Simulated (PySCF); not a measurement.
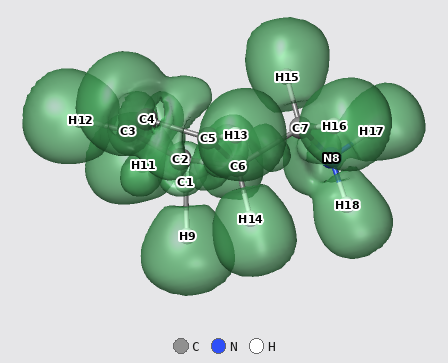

C₇H₁₀N (doublet). Isosurface of the electron localisation function at 0.75 (green), seen from one side. Only the valence region is drawn (cores and ρ < 0.01 e/Å³ removed).

Geometry: GFN2-xTB.

Level of theory: PySCF 2.14.0, density-fitted response routines, UKS B3LYP, pcH-1 on C H N, non-relativistic, mean-field spin-orbit, GIAO.

```xyz
18

C    -1.3906   -1.3753    0.2696
C    -1.0700    0.0257   -0.1024
C    -1.8148    0.8881   -0.8164
C    -1.0980    2.1329   -0.8902
C     0.0628    2.0998   -0.2606
C     0.2158    0.7021    0.3220
C     1.4811    0.0172   -0.2084
N     1.6762   -1.2765    0.4264
H    -1.5917   -1.4443    1.3395
H    -0.5368   -2.0149    0.0525
H    -2.2665   -1.7275   -0.2697
H    -2.7759    0.7046   -1.2595
H     0.8083    2.8621   -0.1508
H     0.2742    0.7592    1.4142
H     1.3685   -0.1503   -1.2832
H     2.3317    0.7035   -0.0575
H     2.4910   -1.7392    0.0392
H     1.8258   -1.1609    1.4237
```

Question: Describe the localisation domains.

Answer: The ELF exceeds this value in five regions between bonded C–C atoms (shared pairs), eight regions around hydrogen nuclei, one region on C in which the atom's valence shell and bonds are merged and one joined region spread over several atoms (H, N), in which their bonds and any lone pairs are merged.

Values along some short contacts:
C–C (1.32 Å): the ELF peaks at about 0.90 between the atoms (a short, multiple covalent bond). C–N (1.45 Å): the ELF peaks at about 0.95 between the atoms; a shared electron pair.

Run time: the PySCF run behind this (18 atoms in its input) took 1.7 min of wall time on one thread of Arm Neoverse V1, with a peak memory of 0.97 GiB. The host was shared with other jobs.
